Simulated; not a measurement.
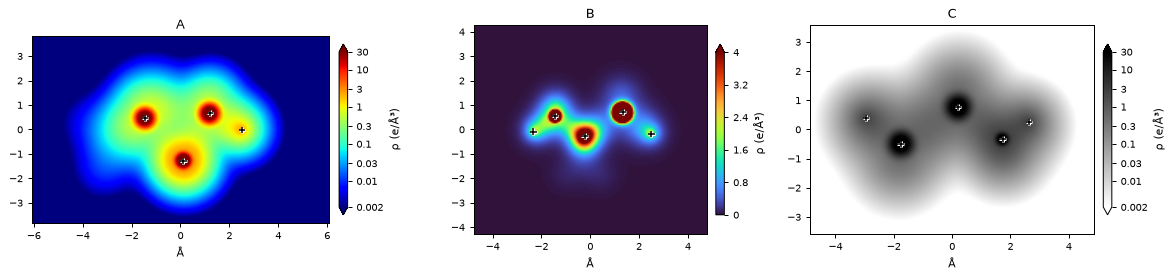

The electron density of 3 systems, each on a plane through atoms (crosses mark nuclei in the plane).

Theory: RKS PBE0-D4/def2-TZVPP.

System 1: CH$_{8}$Si$_{2}$···H$_{2}$, the plane of atoms Si1, Si5 and H10. The product side of a reaction path; geometry: PBE0-D4/def2-TZVP.

```xyz
13

Si   -0.7913    0.7232    0.1880
H     0.0929   -2.8254   -0.2395
H    -1.8841   -0.2473    0.4798
H    -1.3049    2.0841    0.5154
Si    1.0249    0.2631    1.5915
H    -0.5242   -2.9646   -0.6358
C    -0.3068    0.6349   -1.6226
H     2.1214    1.2447    1.3612
H     1.5682   -1.0984    1.3257
H     0.6260    0.3342    3.0236
H     0.0588   -0.3619   -1.8777
H     0.4828    1.3551   -1.8475
H    -1.1637    0.8583   -2.2622
```

System 2: C$_{2}$H$_{10}$NSi···HS, the plane of atoms Si1, N2 and C3. A transition-state structure; geometry: PBE0-D4/def2-TZVP.

| atom | x (Å) | y (Å) | z (Å) |
| --- | --- | --- | --- |
| Si | -1.2933 | 0.8641 | -0.2167 |
| N | 0.1652 | -0.2060 | 0.1322 |
| C | 0.1815 | -0.7422 | 1.4950 |
| C | 0.4112 | -1.2168 | -0.8975 |
| H | -1.2870 | 1.3448 | -1.6081 |
| H | -1.5284 | 1.8177 | 0.8796 |
| H | -2.3635 | -0.1856 | -0.1226 |
| H | 0.9080 | 0.6529 | 0.0421 |
| S | 1.2689 | 2.4294 | -0.2180 |
| H | 0.1501 | 0.0875 | 2.2026 |
| H | -0.6755 | -1.3977 | 1.6671 |
| H | 1.1033 | -1.3047 | 1.6548 |
| H | -0.4140 | -1.9304 | -0.9488 |
| H | 0.5200 | -0.7215 | -1.8634 |
| H | 1.3356 | -1.7514 | -0.6715 |
| H | 1.5182 | 2.2600 | -1.5268 |

System 3: ClH$_{7}$Si$_{3}$, the plane of atoms Cl3, Si1 and H8. A transition-state structure; geometry: PBE0-D4/def2-TZVP.

```xyz
11

Si   -0.6274   -1.0033    1.9225
Si    0.9257    0.1530    0.0911
Cl   -0.4950   -1.7119   -0.1783
H     2.1581   -0.5428   -0.4275
Si    0.2212    1.3272   -1.8295
H     0.5616   -1.2563    2.7664
H    -1.3409    0.2779    2.1167
H    -1.6098   -2.0746    2.2719
H     0.2351    0.4901   -3.0624
H    -1.1595    1.8500   -1.6368
H     1.1311    2.4905   -2.0340
```

Question: Which map belongs to which system?

Answer: Panel A is system 3, ClH$_{7}$Si$_{3}$: the plane holds Si, Cl and H. Si–Cl (2.22 Å): ρ at the midpoint is about 0.65 e/Å³, with its minimum of 0.47 e/Å³ about 0.8 Å from Si. Panel B is system 2, C$_{2}$H$_{10}$NSi···HS: the plane holds Si, N, C and H. C–N (1.46 Å): ρ is about 1.9 e/Å³ halfway. Panel C is system 1, CH$_{8}$Si$_{2}$···H$_{2}$: the plane holds Si, C and H. C–Si (1.88 Å): ρ at the midpoint is about 0.95 e/Å³.

Timing: 3 timed runs behind this (PBE0-D4/def2-TZVPP; inputs of 11 to 16 atoms) took 2.4 to 11 s of wall time each, on 4 to 8 threads of Arm Neoverse V1 or Intel Xeon at 2.5 GHz. Launch command of the longest: `dft run in.yaml --threads 4 --pin off --events-out ev --progress --plain --max-ram 9574MiB`. The hosts were shared, and the program was a development build.
